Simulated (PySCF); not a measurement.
## Energy and gradient calculation, with input and output: MoH2O2F4

The run: energy and gradient calculation of MoH2O2F4. Method and program: HF/STO-3G, RHF (PySCF 2.14.0).

The geometry comes from this level: PBE0-D4/def2-TZVP. Figures and captions count atoms from 1; the log counts them from 0 in places.

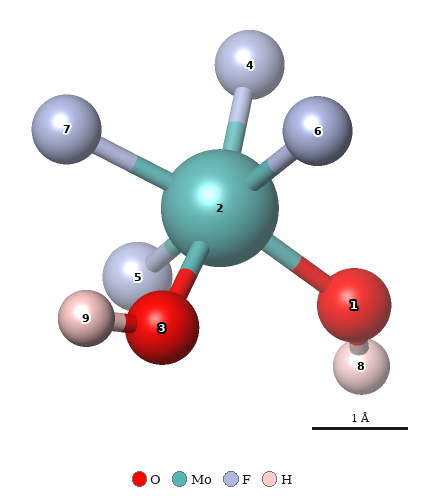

**Figure 1.** The structure as given in the input (ball-and-stick view, seen at a tilt; atoms are numbered from 1 in the order of the input). Sticks mark near contacts. Bond lengths as drawn: F–Mo 1.83 to 1.86 Å, H–O 0.96 Å and Mo–O 1.83 to 1.84 Å.

### Key numbers

```json
{"quantity": "outcome", "value": "converged"}
{"quantity": "total energy", "value": "−4477.087299 hartree"}
{"quantity": "basis functions", "value": "59"}
{"quantity": "largest force", "value": "3.147 eV/Å"}
{"quantity": "HOMO", "value": "−10.35 eV"}
{"quantity": "LUMO", "value": "3.13 eV"}
{"quantity": "dipole moment", "value": "1.89 D"}
{"quantity": "hardware", "value": "1 thread of Intel Xeon @ 2.50GHz (Skylake/Cascade Lake), 189 GiB of memory available, shared host"}
{"quantity": "wall time", "value": "19 s"}
{"quantity": "peak memory", "value": "0.13 GiB"}
```

### Notes

Also noted for this run: no relativistic term for heavy atoms.

### Input (job.py)
```python
import pyscf.grad
from pyscf import gto

mol = gto.Mole()
mol.atom = [
    ('O', (-1.667300, 0.347500, -0.116700)),
    ('Mo', (0.036500, -0.302000, 0.039300)),
    ('O', (0.738100, 1.304100, 0.615500)),
    ('F', (-0.270500, -2.055400, -0.417900)),
    ('F', (0.158300, 0.085300, -1.769700)),
    ('F', (-0.278500, -0.846700, 1.759600)),
    ('F', (1.825400, -0.787200, -0.067600)),
    ('H', (-2.124900, 0.752800, -0.859800)),
    ('H', (1.671400, 1.455300, 0.800100)),
]
mol.basis = 'sto-3g'
mol.verbose = 4
mol.max_memory = 1860
mol.build()

mf = mol.RHF()
mf.conv_tol = 1e-10
mf.kernel()
if not mf.converged:
    mf = mf.newton().run(mf.mo_coeff, mf.mo_occ)

e_tot = mf.e_tot
print('E = %.10f Eh' % e_tot)
grad = mf.Gradients().kernel()
mf.analyze()
```

Launch command:
```bash
OMP_NUM_THREADS=1 python job.py
```

### The program's output
```
PySCF version 2.14.0

[INPUT] num. atoms = 9
[INPUT] num. electrons = 96
[INPUT] charge = 0
[INPUT] spin (= nelec alpha-beta = 2S) = 0
[INPUT] symmetry False subgroup None
[INPUT] Mole.unit = angstrom
[INPUT] Symbol           X                Y                Z      unit          X                Y                Z       unit  Magmom
[INPUT]  1 O     -1.667300000000   0.347500000000  -0.116700000000 AA   -3.150740367487   0.656679828286  -0.220531038737 Bohr   0.0
[INPUT]  2 Mo     0.036500000000  -0.302000000000   0.039300000000 AA    0.068975003547  -0.570697289619   0.074266236695 Bohr   0.0
[INPUT]  3 O      0.738100000000   1.304100000000   0.615500000000 AA    1.394806852541   2.464391839045   1.163126429670 Bohr   0.0
[INPUT]  4 F     -0.270500000000  -2.055400000000  -0.417900000000 AA   -0.511170916695  -3.884143076431  -0.789716547456 Bohr   0.0
[INPUT]  5 F      0.158300000000   0.085300000000  -1.769700000000 AA    0.299143645519   0.161193638425  -3.344248322643 Bohr   0.0
[INPUT]  6 F     -0.278500000000  -0.846700000000   1.759600000000 AA   -0.526288725691  -1.600031109669   3.325162088785 Bohr   0.0
[INPUT]  7 F      1.825400000000  -0.787200000000  -0.067600000000 AA    3.449506067781  -1.487592405258  -0.127745486021 Bohr   0.0
[INPUT]  8 H     -2.124900000000   0.752800000000  -0.859800000000 AA   -4.015479042088   1.422585826573  -1.624786521901 Bohr   0.0
[INPUT]  9 H      1.671400000000   1.455300000000   0.800100000000 AA    3.158488244598   2.750118429080   1.511969872265 Bohr   0.0

nuclear repulsion = 883.780046738166
number of shells = 31
number of NR pGTOs = 177
number of NR cGTOs = 59
basis = sto-3g
ecp = {}

******** <class 'pyscf.scf.hf.RHF'> ********
method = RHF
initial guess = minao
damping factor = 0
level_shift factor = 0
DIIS = <class 'pyscf.scf.diis.CDIIS'>
diis_start_cycle = 1
diis_space = 8
diis_damp = 0
SCF conv_tol = 1e-10
SCF conv_tol_grad = None
SCF max_cycles = 50
direct_scf = True
direct_scf_tol = 1e-13
Set gradient conv threshold to 1e-05
Initial guess from minao.
init E= -4468.60520890984
  HOMO = -0.566208340376851  LUMO = -0.0129344385589073  gap/eV = 15.05535
cycle= 1 E= -4476.1864786696  delta_E= -7.58  |g|= 1.61  |ddm|= 3.83
  HOMO = -0.325109417131383  LUMO = -0.142891232358342  gap/eV = 4.95841
cycle= 2 E= -4475.7221397808  delta_E= 0.464  |g|= 2.24  |ddm|= 3.84
  HOMO = -0.355135385644864  LUMO = 0.108005174740144  gap/eV = 12.60270
cycle= 3 E= -4477.08345189087  delta_E= -1.36  |g|= 0.0859  |ddm|= 2.06
  HOMO = -0.379241440736852  LUMO = 0.122806652178705  gap/eV = 13.66142
cycle= 4 E= -4477.08664829219  delta_E= -0.0032  |g|= 0.0306  |ddm|= 0.162
  HOMO = -0.382290565823577  LUMO = 0.114654851646541  gap/eV = 13.52257
cycle= 5 E= -4477.08711938723  delta_E= -0.000471  |g|= 0.013  |ddm|= 0.0537
  HOMO = -0.380914511493227  LUMO = 0.11299125114609  gap/eV = 13.43986
cycle= 6 E= -4477.08727498594  delta_E= -0.000156  |g|= 0.00432  |ddm|= 0.04
  HOMO = -0.380430907526995  LUMO = 0.11478291564719  gap/eV = 13.47545
cycle= 7 E= -4477.08729641483  delta_E= -2.14e-05  |g|= 0.00133  |ddm|= 0.0153
  HOMO = -0.3803596697174  LUMO = 0.114949433411594  gap/eV = 13.47805
cycle= 8 E= -4477.0872987531  delta_E= -2.34e-06  |g|= 0.000593  |ddm|= 0.00469
  HOMO = -0.38032135775708  LUMO = 0.114879174843195  gap/eV = 13.47509
cycle= 9 E= -4477.08729935785  delta_E= -6.05e-07  |g|= 0.000218  |ddm|= 0.00284
  HOMO = -0.380294448302503  LUMO = 0.114911824070301  gap/eV = 13.47525
cycle= 10 E= -4477.08729944274  delta_E= -8.49e-08  |g|= 8.08e-05  |ddm|= 0.00114
  HOMO = -0.380293008076338  LUMO = 0.114914498085251  gap/eV = 13.47528
cycle= 11 E= -4477.08729945074  delta_E= -7.99e-09  |g|= 4.51e-05  |ddm|= 0.000279
  HOMO = -0.38028754260395  LUMO = 0.114911657538046  gap/eV = 13.47506
cycle= 12 E= -4477.0872994535  delta_E= -2.77e-09  |g|= 1.45e-05  |ddm|= 0.00019
  HOMO = -0.38028704063329  LUMO = 0.114909686050926  gap/eV = 13.47499
cycle= 13 E= -4477.08729945389  delta_E= -3.87e-10  |g|= 3.65e-06  |ddm|= 8.37e-05
  HOMO = -0.380286741961996  LUMO = 0.114910291268823  gap/eV = 13.47500
cycle= 14 E= -4477.08729945395  delta_E= -5.64e-11  |g|= 1.8e-06  |ddm|= 1.49e-05
  HOMO = -0.380286639368034  LUMO = 0.114909972286421  gap/eV = 13.47499
```

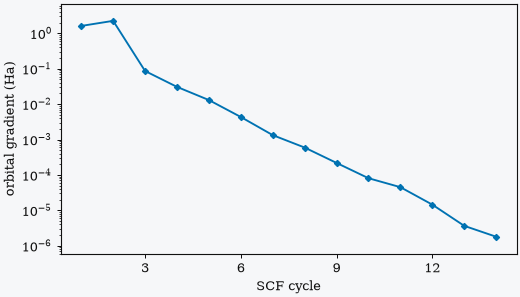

**Figure 2.** Convergence of the self-consistent field: orbital gradient against the SCF cycle. The residual falls almost steadily, with no more than small rises.

```
Extra cycle  E= -4477.08729945391  delta_E= 4e-11  |g|= 1.12e-06  |ddm|= 4.42e-06
converged SCF energy = -4477.08729945391
E = -4477.0872994539 Eh

******** <class 'pyscf.grad.rhf.Gradients'> for <class 'pyscf.scf.hf.RHF'> ********
unit = Eh/Bohr
--------------- RHF gradients ---------------
         x                y                z
0 O    -0.0491109092     0.0233788544    -0.0148608841
1 Mo    -0.0087450326     0.0243057555     0.0009086806
2 O     0.0291875225     0.0403941782     0.0152576556
3 F    -0.0157835861    -0.0559834428    -0.0167763151
4 F     0.0068155294     0.0150503600    -0.0558616201
5 F    -0.0078080506    -0.0153800119     0.0587223233
6 F     0.0567414808    -0.0176552040     0.0010195337
7 H     0.0100078488    -0.0098555986     0.0163278606
8 H    -0.0213048029    -0.0042548908    -0.0047372345
----------------------------------------------
**** SCF Summaries ****
Total Energy =                       -4477.087299453905871
Nuclear Repulsion Energy =             883.780046738165879
One-electron Energy =                -7965.020937514670550
Two-electron Energy =                 2604.153591322598459
Two-electron Coulomb Energy =         2782.187066213143680
DFT Exchange-Correlation Energy =     -178.033474890545222
HOMO-LUMO gap [eV] =                    13.474986155525407
**** MO energy ****
MO #1   energy= -713.967832658778  occ= 2
MO #2   energy= -101.052232124838  occ= 2
MO #3   energy= -94.3470998457737  occ= 2
MO #4   energy= -94.3470242960716  occ= 2
MO #5   energy= -94.347003791107   occ= 2
MO #6   energy= -25.9012186116359  occ= 2
MO #7   energy= -25.8902269929618  occ= 2
MO #8   energy= -25.8724153095942  occ= 2
MO #9   energy= -25.869889923272   occ= 2
MO #10  energy= -20.2778914600567  occ= 2
MO #11  energy= -20.2683801206234  occ= 2
MO #12  energy= -18.2569586922618  occ= 2
MO #13  energy= -15.5058084309227  occ= 2
MO #14  energy= -15.5055784084267  occ= 2
MO #15  energy= -15.5052923576834  occ= 2
MO #16  energy= -9.09358504933615  occ= 2
MO #17  energy= -9.09334162012948  occ= 2
MO #18  energy= -9.0904179872549   occ= 2
MO #19  energy= -9.09021760342463  occ= 2
MO #20  energy= -9.08994107414255  occ= 2
MO #21  energy= -2.96524093990881  occ= 2
MO #22  energy= -2.02769953042511  occ= 2
MO #23  energy= -2.02558125419052  occ= 2
MO #24  energy= -2.02524687781643  occ= 2
MO #25  energy= -1.45177849433763  occ= 2
MO #26  energy= -1.43113290947916  occ= 2
MO #27  energy= -1.42404271440826  occ= 2
MO #28  energy= -1.40525259054626  occ= 2
MO #29  energy= -1.26358468592817  occ= 2
MO #30  energy= -1.2584689809189   occ= 2
MO #31  energy= -0.662012674722381 occ= 2
MO #32  energy= -0.641399816582023 occ= 2
MO #33  energy= -0.572016643998558 occ= 2
MO #34  energy= -0.549599528198933 occ= 2
MO #35  energy= -0.54738026376729  occ= 2
MO #36  energy= -0.535041655010522 occ= 2
MO #37  energy= -0.497955425185998 occ= 2
MO #38  energy= -0.483111477630914 occ= 2
MO #39  energy= -0.476840688618452 occ= 2
MO #40  energy= -0.454547979400962 occ= 2
MO #41  energy= -0.442997781283664 occ= 2
MO #42  energy= -0.432106127428594 occ= 2
MO #43  energy= -0.42476782158422  occ= 2
MO #44  energy= -0.413791345507518 occ= 2
MO #45  energy= -0.407298817013164 occ= 2
MO #46  energy= -0.39606035894661  occ= 2
MO #47  energy= -0.389284198865686 occ= 2
MO #48  energy= -0.380286639368034 occ= 2
MO #49  energy= 0.114909972286421  occ= 0
MO #50  energy= 0.121748898111821  occ= 0
MO #51  energy= 0.124638832145679  occ= 0
MO #52  energy= 0.355776611297513  occ= 0
MO #53  energy= 0.365996640586776  occ= 0
MO #54  energy= 0.512242616742978  occ= 0
MO #55  energy= 0.623931169056595  occ= 0
MO #56  energy= 0.66264299137307   occ= 0
MO #57  energy= 0.712019160993672  occ= 0
MO #58  energy= 0.770413744621629  occ= 0
MO #59  energy= 0.808555367933715  occ= 0
 ** Mulliken pop on meta-lowdin orthogonal AOs  **
 ** Mulliken pop  **
pop of  0 O 1s            1.99989
pop of  0 O 2s            1.71748
pop of  0 O 2px           1.52796
pop of  0 O 2py           1.66392
pop of  0 O 2pz           1.52775
pop of  1 Mo 1s           2.00000
pop of  1 Mo 2s           1.99997
pop of  1 Mo 3s           1.99983
pop of  1 Mo 4s           1.99971
pop of  1 Mo 5s           0.61736
pop of  1 Mo 2px          2.00000
pop of  1 Mo 2py          2.00000
pop of  1 Mo 2pz          2.00000
pop of  1 Mo 3px          1.99995
pop of  1 Mo 3py          1.99995
pop of  1 Mo 3pz          1.99995
pop of  1 Mo 4px          1.99823
pop of  1 Mo 4py          1.99821
pop of  1 Mo 4pz          1.99828
pop of  1 Mo 5px          0.11934
pop of  1 Mo 5py          0.12098
pop of  1 Mo 5pz          0.12921
pop of  1 Mo 3dxy         1.99963
pop of  1 Mo 3dyz         1.99971
pop of  1 Mo 3dz^2        1.99946
pop of  1 Mo 3dxz         1.99981
pop of  1 Mo 3dx2-y2      1.99950
pop of  1 Mo 4dxy         0.64391
pop of  1 Mo 4dyz         0.58410
pop of  1 Mo 4dz^2        0.70211
pop of  1 Mo 4dxz         0.55572
pop of  1 Mo 4dx2-y2      0.66138
pop of  2 O 1s            1.99989
pop of  2 O 2s            1.73017
pop of  2 O 2px           1.33029
pop of  2 O 2py           1.62911
pop of  2 O 2pz           1.74876
pop of  3 F 1s            1.99995
pop of  3 F 2s            1.93838
pop of  3 F 2px           1.85088
pop of  3 F 2py           1.67451
pop of  3 F 2pz           1.85940
pop of  4 F 1s            1.99995
pop of  4 F 2s            1.94125
pop of  4 F 2px           1.89112
pop of  4 F 2py           1.85141
pop of  4 F 2pz           1.67018
pop of  5 F 1s            1.99995
pop of  5 F 2s            1.93827
pop of  5 F 2px           1.83844
pop of  5 F 2py           1.86322
pop of  5 F 2pz           1.68817
pop of  6 F 1s            1.99995
pop of  6 F 2s            1.94093
pop of  6 F 2px           1.65629
pop of  6 F 2py           1.88053
pop of  6 F 2pz           1.86774
pop of  7 H 1s            0.81939
pop of  8 H 1s            0.82857
 ** Mulliken atomic charges  **
charge of    0O =     -0.43701
charge of    1Mo =      1.87370
charge of    2O =     -0.43821
charge of    3F =     -0.32312
charge of    4F =     -0.35391
charge of    5F =     -0.32804
charge of    6F =     -0.34544
charge of    7H =      0.18061
charge of    8H =      0.17143
Dipole moment(X, Y, Z, Debye): -0.36103,  1.84811, -0.15315
```

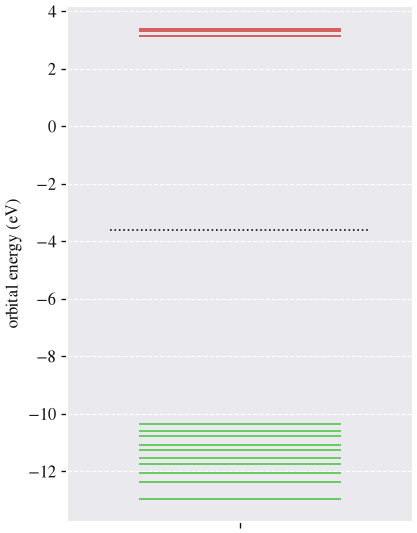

**Figure 3.** Orbital energies near the frontier; the dotted line parts filled from empty levels, and levels within 0.02 eV of each other stand side by side. Highest filled −10.35 eV, lowest empty 3.13 eV, 13.48 eV apart.
